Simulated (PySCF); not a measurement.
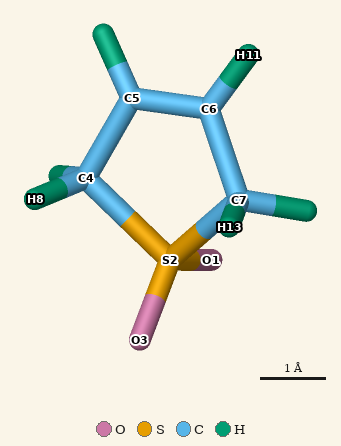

*The input geometry (stick view, seen at a tilt; atoms are numbered from 1 in the order of the input).*

Bond lengths as drawn: C–C 1.34 to 1.49 Å, C–H 1.09 to 1.10 Å, C–S 1.82 Å and O–S 1.46 Å.

## Run report: C₄H₆O₂S, excited-state calculation

The run: excited-state calculation of C₄H₆O₂S (3-sulfolene), SMILES O=S1(=O)CC=CC1. Method and program: TDDFT wB97X-D/def2-SVPD, vertical, IEF-PCM cyclohexane (non-equilibrium linear response), core orbitals frozen in the response (PySCF 2.14.0).

The geometry comes from this level: PBE0-D3(BJ)/def2-SVP. It belongs to a series of runs on one base structure; here: solvent cyclohexane.

Input file
```
{"job": {"kind": "uv", "xc": "wB97X-D", "basis": "def2-SVPD", "solvent": "cyclohexane", "nstates": 6, "ntriplets": 0}, "charge": 0, "multiplicity": 1}
O      0.074186    -1.427278     1.609054
S      0.264041    -1.261761     0.173161
O      0.573341    -2.402274    -0.679226
C      1.452411     0.096691    -0.079838
C      0.583791     1.310147    -0.129618
C     -0.724094     1.100982    -0.328375
C     -1.154606    -0.320981    -0.476448
H      1.992419    -0.104978    -1.018530
H      2.158533     0.071347     0.763389
H      1.008884     2.307025     0.009451
H     -1.454606     1.912729    -0.365046
H     -2.032903    -0.600748     0.123992
H     -1.308059    -0.634521    -1.521255
```

The first line tells a small driver script what to run in PySCF; the rest is the geometry in Å.

Hardware: 1 CPU thread, shared host.

Launch command:
```bash
OMP_NUM_THREADS=1 python <driver script> task.json out
```

The program's output
```
coarse grid: 11864 points
cycle   1  E = -703.8175683462  dE =  1.865e+00  |g| = 1.126e+00  |ddm| = 5.305e+00
cycle   2  E = -703.5613931024  dE =  2.562e-01  |g| = 1.673e+00  |ddm| = 3.153e+00
cycle   3  E = -704.0717800467  dE = -5.104e-01  |g| = 6.208e-02  |ddm| = 1.887e+00
cycle   4  E = -704.0726294704  dE = -8.494e-04  |g| = 3.365e-02  |ddm| = 1.933e-01
cycle   5  E = -704.0729207981  dE = -2.913e-04  |g| = 4.292e-03  |ddm| = 9.708e-02
cycle   6  E = -704.0729282526  dE = -7.454e-06  |g| = 1.247e-03  |ddm| = 1.874e-02
final grid: 111232 points
cycle   7  E = -704.1658555155  dE = -8.697e-05  |g| = 3.845e-03  |ddm| = 1.957e-01
cycle   8  E = -704.1658570828  dE = -1.567e-06  |g| = 3.311e-03  |ddm| = 2.126e-02
cycle   9  E = -704.1658592474  dE = -2.165e-06  |g| = 9.072e-04  |ddm| = 4.880e-03
cycle  10  E = -704.1658593932  dE = -1.459e-07  |g| = 3.648e-04  |ddm| = 1.689e-03
cycle  11  E = -704.1658594244  dE = -3.116e-08  |g| = 6.569e-05  |ddm| = 9.251e-04
cycle  12  E = -704.1658594255  dE = -1.106e-09  |g| = 4.563e-05  |ddm| = 1.623e-04
cycle  13  E = -704.1658594260  dE = -5.075e-10  |g| = 7.633e-06  |ddm| = 8.833e-05
```

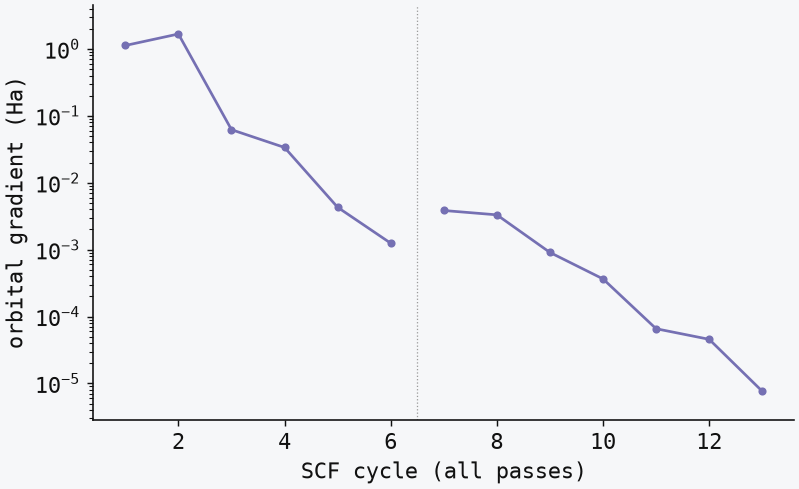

*Convergence of the self-consistent field: orbital gradient against the SCF cycle. The dotted line marks the change from a coarse to the final integration grid.*

The first 6 cycles use a coarse grid, the final grid takes over at cycle 7, and the field converges after 13 cycles in all.

```
converged SCF energy = -704.1658594260

Static polarisability (au): isotropic 78.168, principal 66.993 83.444 84.069

Singlet excitations
state   eV       nm        f      main configurations
  1   6.9374    178.7   0.22018   H->L 0.94
  2   6.9750    177.8   0.03042   H-1->L 0.97
  3   7.6529    162.0   0.01908   H->L+2 0.55, H->L+1 0.40
  4   7.7772    159.4   0.02186   H-1->L+1 0.39, H-1->L+2 0.35, H-1->L+10 0.09
  5   8.0047    154.9   0.00156   H-2->L 0.90
  6   8.1994    151.2   0.00065   H->L+1 0.40, H->L+2 0.30, H->L+6 0.09
```

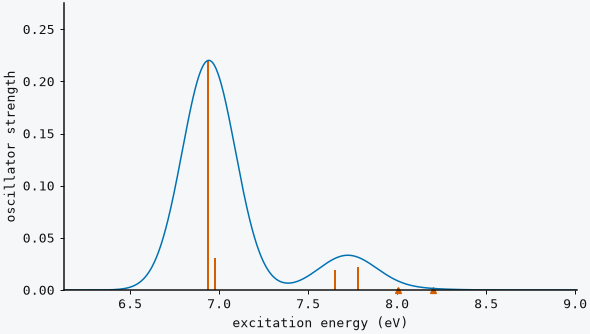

*Computed excitations as sticks (degenerate states added up, dark ones marked on the axis), with a Gaussian envelope of 0.35 eV full width at half maximum, scaled to the tallest.*

Of the 6 states the lowest lies at 6.94 eV (f = 0.220); the strongest line is at 6.94 eV, or 179 nm (f = 0.220).

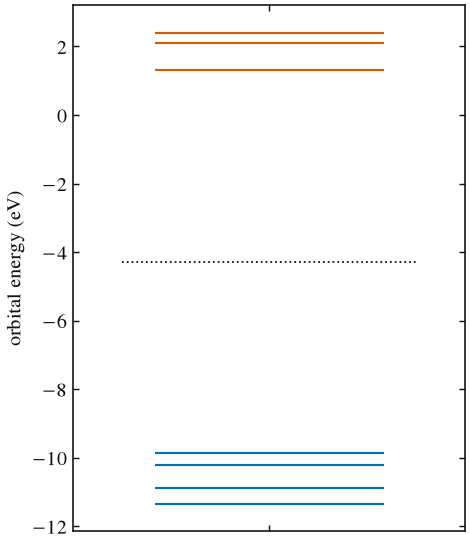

*Orbital energies near the frontier; the dotted line parts filled from empty levels, and levels within 0.02 eV of each other stand side by side.*

Highest filled −9.87 eV, lowest empty 1.30 eV, 11.17 eV apart.

Key numbers

- outcome: converged
- total energy: −704.165859 hartree
- HOMO: −9.87 eV
- LUMO: 1.30 eV
- dipole moment: 5.57 D
- mean polarisability: 78.17 a.u.
- lowest excitation: 6.94 eV
- wall time: 46 s
- peak memory: 0.94 GiB

Hardware: one thread of Intel Xeon Platinum 8488C. The machine was shared with other jobs.
